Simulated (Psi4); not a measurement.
Run report: BrF, geometry relaxation (part 1 of 4)

The run: geometry relaxation of BrF (bromine fluoride), SMILES FBr. Method and program: BP86/def2-QZVPD, RKS (Psi4 1.11).

The geometry comes from this level: PBE0-D4/def2-TZVP.

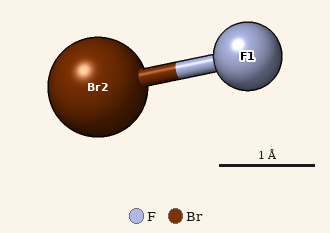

Fig. 1: The starting structure (ball-and-stick view, seen at a tilt; atoms are numbered from 1 in the order of the input).

Input file (input.inp):
```
memory 1600 mb

molecule molecule1 {
  F      0.00000000     0.00000000     0.04386054
  Br     0.00000000     0.00000000     3.35753310
  units au
  symmetry c1
}

set reference rks
set puream true
set scf_type pk
set dft_radial_points 99
set dft_spherical_points 590
set g_convergence gau_tight
set geom_maxiter 50

opt("bp86/def2-QZVPD")
```

Run on 1 thread of Intel Xeon @ 2.50GHz (Skylake/Cascade Lake), 128 GiB of memory available, shared host.

Launched with:
```bash
psi4 -i input.inp -o input.out -n 1
```

What the program printed:
```
Psi4 1.11 release

gradient() will perform analytic gradient computation.

   => Loading Basis Set <=

    Name: DEF2-QZVPD
    Role: ORBITAL
    Keyword: BASIS

         ---------------------------------------------------------
                                   SCF
                              RKS Reference
                        1 Threads,   1525 MiB Core
         ---------------------------------------------------------

  ==> Geometry <==

    Molecular point group: c1
    Full point group: C_inf_v

    Geometry (in Bohr), charge = 0, multiplicity = 1:

       Center              X                  Y                   Z               Mass
    ------------   -----------------  -----------------  -----------------  -----------------
         F            0.000000000000     0.000000000000    -2.670733602333    18.998403162730
         BR           0.000000000000     0.000000000000     0.642938957667    78.918337600000

  Running in c1 symmetry.

  Rotational constants: A = ************  B =      0.35804  C =      0.35804 [cm^-1]
  Rotational constants: A = ************  B =  10733.90314  C =  10733.90314 [MHz]
  Nuclear repulsion =   95.060690003722030

  Charge       = 0
  Multiplicity = 1
  Electrons    = 44
  Nalpha       = 22
  Nbeta        = 22

  ==> Algorithm <==

  SCF Algorithm Type is PK.
  DIIS enabled.
  MOM disabled.
  Fractional occupation disabled.
  Guess Type is SAD.
  Energy threshold   = 1.00e-08
  Density threshold  = 1.00e-08
  Integral threshold = 1.00e-12

  ==> Primary Basis <==

  Basis Set: DEF2-QZVPD
    Blend: DEF2-QZVPD
    Number of shells: 48
    Number of basis functions: 150
    Number of Cartesian functions: 183
    Spherical Harmonics?: true
    Max angular momentum: 4

  ==> DFT Potential <==

   => LibXC <=

    Version 7.1.2

   => Composite Functional: BP86 <=

    BP86 GGA Exchange-Correlation Functional

    Deriv               =              1
    GGA                 =           TRUE
    Meta                =          FALSE

    Exchange Hybrid     =          FALSE
    MP2 Hybrid          =          FALSE

   => Exchange Functionals <=

    1.0000     XC_GGA_X_B88

   => Correlation Functionals <=

    1.0000     XC_GGA_C_P86

   => LibXC Density Thresholds  <==

    XC_GGA_C_P86:  1.00E-15
    XC_GGA_X_B88:  1.00E-15

   => Molecular Quadrature <=

    Radial Scheme          =       TREUTLER
    Pruning Scheme         =           NONE
    Nuclear Scheme         =       TREUTLER

    Blocking Scheme        =         OCTREE
    BS radius alpha        =              1
    Pruning alpha          =              1
    Radial Points          =             99
    Spherical Points       =            590
    Total Points           =         114683
    Total Blocks           =            952
    Max Points             =            256
    Max Functions          =            147
    Weights Tolerance      =       1.00E-15

  ==> Integral Setup <==

  Using integral reordering PK algorithm.
  Sizing the integral batches needed.
  Building batch lookup table.
   Calculation information:
      Number of atoms:                   2
      Number of AO shells:              48
      Number of primitives:             92
      Number of atomic orbitals:       183
      Number of basis functions:       150

      Integral cutoff                 1.00e-12
      Number of threads:                 1

	Batch   1 pq = [       0,   11325] index = [             0,64133475] size =     64133475
  Task number: 3
  Buffer size: 30375000
  Buffer per thread: 2
  We computed 722871 shell quartets total.
  Whereas there are 692076 unique shell quartets.
     4.45 percent of shell quartets recomputed by reordering.

  ==> DiskJK: Disk-Based J/K Matrices <==

    J tasked:                  Yes
    K tasked:                   No
    wK tasked:                  No
    Memory [MiB]:             1029
    Schwarz Cutoff:          1E-12

  Cached 25.0% of DFT collocation blocks in 0.098 [GiB].

  Minimum eigenvalue in the overlap matrix is 3.5944146380E-04.
  Reciprocal condition number of the overlap matrix is 6.2130120863E-05.
    Using symmetric orthogonalization.

  ==> Pre-Iterations <==

  SCF Guess: Superposition of Atomic Densities via on-the-fly atomic UHF (no occupation information).

   -------------------------
    Irrep   Nso     Nmo
   -------------------------
     A        150     150
   -------------------------
    Total     150     150
   -------------------------

  ==> Iterations <==

                        Total Energy        Delta E     RMS |[F,P]|

   @RKS iter SAD: -2672.74142352682475   -2.67274e+03   0.00000e+00
   @RKS iter   1: -2673.86666273240644   -1.12524e+00   1.51371e-02 ADIIS/DIIS
   @RKS iter   2: -2673.69865050695216    1.68012e-01   1.74256e-02 ADIIS/DIIS
   @RKS iter   3: -2674.31736221999245   -6.18712e-01   5.12534e-04 ADIIS/DIIS
   @RKS iter   4: -2674.31716969052513    1.92529e-04   5.47757e-04 ADIIS/DIIS
   @RKS iter   5: -2674.31894860875764   -1.77892e-03   3.02764e-04 ADIIS/DIIS
   @RKS iter   6: -2674.31967920546413   -7.30597e-04   2.38977e-05 DIIS
   @RKS iter   7: -2674.31968417333655   -4.96787e-06   6.05943e-06 DIIS
   @RKS iter   8: -2674.31968458356914   -4.10233e-07   4.12345e-07 DIIS
   @RKS iter   9: -2674.31968458510119   -1.53204e-09   3.25032e-08 DIIS
   @RKS iter  10: -2674.31968458510619   -5.00222e-12   7.54927e-09 DIIS
  Energy and wave function converged.

  ==> Post-Iterations <==

   Electrons on quadrature grid:
      Ntotal   =   44.0000004079 ; deviation = 4.079e-07

    Orbital Energies [Eh]
    ---------------------

    Doubly Occupied:

       1A   -481.214786     2A    -61.891379     3A    -55.809014
       4A    -55.800793     5A    -55.800793     6A    -24.319591
       7A     -8.476647     8A     -6.362142     9A     -6.337961
      10A     -6.337961    11A     -2.562062    12A     -2.555890
      13A     -2.555890    14A     -2.538199    15A     -2.538199
      16A     -1.122379    17A     -0.736136    18A     -0.476211
      19A     -0.412903    20A     -0.412903    21A     -0.276513
      22A     -0.276513

    Virtual:

      23A     -0.170545    24A      0.005446    25A      0.025947
      26A      0.025947    27A      0.030918    28A      0.079359
      29A      0.098125    30A      0.098125    31A      0.108145
      32A      0.108145    33A      0.160224    34A      0.160224
      35A      0.192086    36A      0.223723    37A      0.242762
      38A      0.242762    39A      0.269189    40A      0.370833
      41A      0.398927    42A      0.398927    43A      0.415247
      44A      0.415247    45A      0.438132    46A      0.438132
      47A      0.462765    48A      0.462765    49A      0.528056
      50A      0.603843    51A      0.648642    52A      0.648642
      53A      0.762240    54A      0.908606    55A      0.908606
      56A      0.972382    57A      0.975204    58A      0.975204
      59A      1.028126    60A      1.028126    61A      1.106495
      62A      1.106495    63A      1.200934    64A      1.327209
      65A      1.477278    66A      1.477278    67A      1.576282
      68A      1.576282    69A      1.581127    70A      1.581127
      71A      1.592651    72A      1.692394    73A      1.692394
      74A      1.803124    75A      1.803124    76A      1.809770
      77A      1.916373    78A      2.428211    79A      2.555202
      80A      2.555202    81A      2.556293    82A      2.556293
      83A      2.577173    84A      2.577173    85A      2.598509
      86A      2.598509    87A      2.648163    88A      2.648163
      89A      2.668122    90A      2.668122    91A      2.864052
      92A      3.046493    93A      3.046493    94A      3.391207
      95A      3.788293    96A      3.802627    97A      3.802627
      98A      4.033687    99A      4.033687   100A      4.134518
     101A      4.214148   102A      4.214148   103A      4.485362
     104A      4.485362   105A      4.533277   106A      4.866848
     107A      4.866848   108A      4.964697   109A      4.964697
     110A      5.048331   111A      5.048332   112A      5.372231
     113A      5.447039   114A      5.447039   115A      6.152231
     116A      6.152231   117A      6.304738   118A      7.000235
     119A      7.781743   120A     11.200490   121A     11.200490
     122A     11.206197   123A     11.206208   124A     11.222871
     125A     11.222905   126A     11.262643   127A     11.262643
     128A     11.369973   129A     13.337933   130A     13.337933
     131A     13.610702   132A     14.333980   133A     14.333980
     134A     14.391330   135A     14.391366   136A     14.625182
     137A     14.625182   138A     14.709670   139A     15.278824
     140A     15.669902   141A     15.669907   142A     15.845426
     143A     15.845426   144A     16.326628   145A     28.634915
     146A     53.718744   147A     94.096533   148A    284.031488
     149A    320.470761   150A   1815.848976

    Final Occupation by Irrep:
              A
    DOCC [    22 ]
    NA   [    22 ]
    NB   [    22 ]

  @RKS Final Energy: -2674.31968458510619

   => Energetics <=

    Nuclear Repulsion Energy =             95.0606900037220299
    One-Electron Energy =               -3909.5789913295466249
    Two-Electron Energy =                1242.1974841170958825
    DFT Exchange-Correlation Energy =    -101.9988673763772198
    Empirical Dispersion Energy =           0.0000000000000000
    VV10 Nonlocal Energy =                  0.0000000000000000
    Total Energy =                      -2674.3196845851061880

Computation Completed

Properties will be evaluated at   0.000000,   0.000000,   0.000000 [a0]

Properties computed using the SCF density matrix

 Multipole Moments:

 ------------------------------------------------------------------------------------
     Multipole            Electronic (a.u.)      Nuclear  (a.u.)        Total (a.u.)
 ------------------------------------------------------------------------------------

 L = 1.  Multiply by 2.5417464519 to convert [e a0] to [Debye]
 Dipole X            :          0.0000000            0.0000000            0.0000000
 Dipole Y            :         -0.0000000            0.0000000           -0.0000000
 Dipole Z            :          1.9865217           -1.5337389            0.4527828
 Magnitude           :                                                    0.4527828

 ------------------------------------------------------------------------------------

	total time  =         28 seconds =       0.47 minutes

         ------------------------------------------------------------
                                   SCF GRAD
         ------------------------------------------------------------

  ==> Geometry <==

    Molecular point group: c1
    Full point group: C_inf_v

    Geometry (in Bohr), charge = 0, multiplicity = 1:

       Center              X                  Y                   Z               Mass
    ------------   -----------------  -----------------  -----------------  -----------------
         F            0.000000000000     0.000000000000    -2.670733602333    18.998403162730
         BR           0.000000000000     0.000000000000     0.642938957667    78.918337600000

  Nuclear repulsion =   95.060690003722030

  ==> Basis Set <==

  Basis Set: DEF2-QZVPD
    Blend: DEF2-QZVPD
    Number of shells: 48
    Number of basis functions: 150
    Number of Cartesian functions: 183
    Spherical Harmonics?: true
    Max angular momentum: 4

  ==> DirectJKGrad: Integral-Direct SCF Gradients <==

    Gradient:                    1
    J tasked:                  Yes
    K tasked:                   No
    wK tasked:                  No
    Integrals threads:           1
    Schwarz Cutoff:          1E-12

   => Molecular Quadrature <=

    Radial Scheme          =       TREUTLER
    Pruning Scheme         =           NONE
    Nuclear Scheme         =       TREUTLER

    Blocking Scheme        =         OCTREE
    BS radius alpha        =              1
    Pruning alpha          =              1
    Radial Points          =             99
    Spherical Points       =            590
    Total Points           =         114683
    Total Blocks           =            952
    Max Points             =            256
    Max Functions          =            147
    Weights Tolerance      =       1.00E-15

  -Total Gradient:
     Atom            X                  Y                   Z
    ------   -----------------  -----------------  -----------------
       1       -0.000000000000    -0.000000000000     0.016964142535
       2       -0.000000000002    -0.000000000000    -0.016958797157

	total time  =         51 seconds =       0.85 minutes

    			-----------------------------------------

    			 OPTKING 3.0: for geometry optimizations

    			        with contributions from

    			-----------------------------------------

	                            ===> Fragment 1 <==

	 Z (Atomic Numbers)          Masses                          Geom
	       9.000000            18.998403          0.00000000  0.00000000 -2.67073360
	      35.000000            78.918338          0.00000000  0.00000000  0.64293896

	 - Coordinate -           - BOHR/RAD -       - ANG/DEG -
	 R(1,2)           =         3.313673           1.753520

	        --- Internal Coordinate Step in ANG or DEG, aJ/ANG or AJ/DEG ---
	-------------------------------------------------------------------------------
	           Coordinate      Previous         Force          Change          New
	           ----------      --------        ------          ------        ------
	               R(1,2)       1.75352        0.13974        0.02968       1.78320
	-------------------------------------------------------------------------------

	                                 ==> Convergence Check <==

	Measures of convergence in internal coordinates in au.

	Criteria marked as inactive (o), active & met (*), and active & unmet ( ).

	----------------------------------------------------------------------------------------------~
	   Step    Total Energy     Delta E     Max Force     RMS Force      Max Disp      RMS Disp   ~
	----------------------------------------------------------------------------------------------~
	  Convergence Criteria              o    1.50e-05 *    1.00e-05 *    6.00e-05 *    4.00e-05 *~
	----------------------------------------------------------------------------------------------~
	     1   -2674.31968459   -2.67e+03 o    1.70e-02      1.70e-02      5.61e-02      5.61e-02    ~
	----------------------------------------------------------------------------------------------

Next Geometry in Ang
	Fragment 1 (Ang)

	    F   0.0000000000   0.0000000000  -1.4281299733
	   Br   0.0000000000   0.0000000000   0.3550672594

    Structure for next step:
    Molecular point group: c1
    Full point group: C_inf_v

    Geometry (in Bohr), charge = 0, multiplicity = 1:

    F            0.000000000000     0.000000000000    -2.715934099757
    BR           0.000000000000     0.000000000000     0.653820297788

gradient() will perform analytic gradient computation.

  ==> Geometry <==

    Molecular point group: c1
    Full point group: C_inf_v

    Geometry (in Bohr), charge = 0, multiplicity = 1:

       Center              X                  Y                   Z               Mass
    ------------   -----------------  -----------------  -----------------  -----------------
         F            0.000000000000     0.000000000000    -2.715934099757    18.998403162730
         BR           0.000000000000     0.000000000000     0.653820297788    78.918337600000

  Running in c1 symmetry.

  Rotational constants: A = ************  B =      0.34623  C =      0.34623 [cm^-1]
  Rotational constants: A = ************  B =  10379.59379  C =  10379.59379 [MHz]
  Nuclear repulsion =   93.478622723791204

  Charge       = 0
  Multiplicity = 1
  Electrons    = 44
  Nalpha       = 22
  Nbeta        = 22

  ==> Algorithm <==

  SCF Algorithm Type is PK.
  DIIS enabled.
  MOM disabled.
  Fractional occupation disabled.
  Guess Type is READ.
  Energy threshold   = 1.00e-08
  Density threshold  = 1.00e-08
  Integral threshold = 1.00e-12

   => Molecular Quadrature <=

    Radial Scheme          =       TREUTLER
    Pruning Scheme         =           NONE
    Nuclear Scheme         =       TREUTLER

    Blocking Scheme        =         OCTREE
    BS radius alpha        =              1
    Pruning alpha          =              1
    Radial Points          =             99
    Spherical Points       =            590
    Total Points           =         114693
    Total Blocks           =            952
    Max Points             =            256
    Max Functions          =            147
    Weights Tolerance      =       1.00E-15

   => Loading Basis Set <=

    Name: DEF2-QZVPD
    Role: ORBITAL
    Keyword: BASIS

  Reading orbitals from file scr/input.molecule1.43955.180.npy, no projection.

  ==> Integral Setup <==

  Using integral reordering PK algorithm.
  Sizing the integral batches needed.
  Building batch lookup table.
   Calculation information:
      Number of atoms:                   2
      Number of AO shells:              48
      Number of primitives:             92
      Number of atomic orbitals:       183
      Number of basis functions:       150

      Integral cutoff                 1.00e-12
      Number of threads:                 1
```

The Psi4 run behind this (2 atoms in its input) took 6.6 min on one thread of Intel Xeon Platinum 8259CL (Skylake/Cascade Lake). The machine was shared with other jobs, which can slow a run.
